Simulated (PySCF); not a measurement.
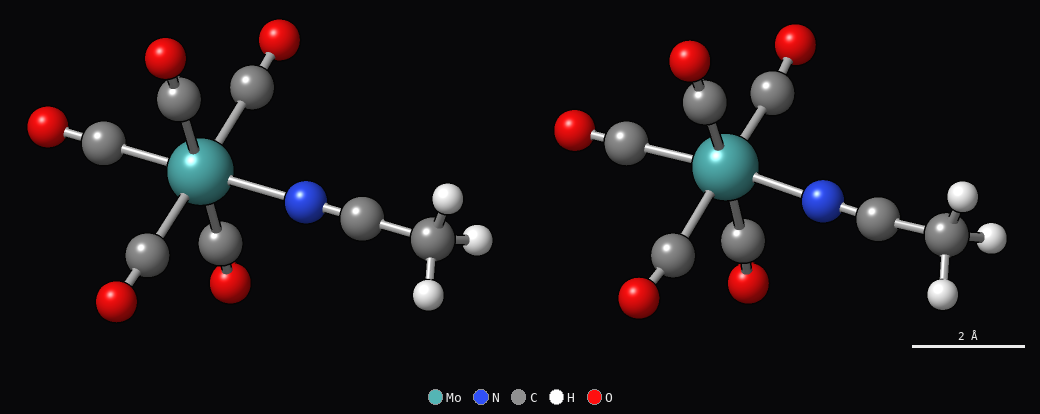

Two geometries of C₇H₃MoNO₅, drawn at one scale. One is the start of a relaxation, the other its converged end. A ball-and-stick model, seen at a tilt.

Level of theory: PySCF, PBE0-D3(BJ)/def2-SVP geometry optimisation, gas phase. 

> Which of the two is the end point?

The left one is the relaxed one. The start comes from GFN2-xTB. Its atoms were then displaced at random by about 0.03 Å. After 8 geometry steps the energy has fallen by 223.4 kJ/mol. An O atom moves most after the best rigid fit: 0.17 Å. By element the largest moves are O 0.17 Å, C 0.14 Å, Mo 0.13 Å, H 0.12 Å, N 0.07 Å. Among the contacts that change: C–Mo 1.855 → 2.046 Å, Mo–N 2.023 → 2.168 Å, C–Mo 1.904 → 2.046 Å, C–O 1.245 → 1.145 Å. Among the angles between lasting bonds that change: N–C–C 171.4° → 179.9°, C–C–H 102.1° → 110.1°, C–C–H 117.4° → 110.1°. The run took 2.8 min on 2 threads of AMD EPYC 9R45 96-Core Processor, on a shared host.
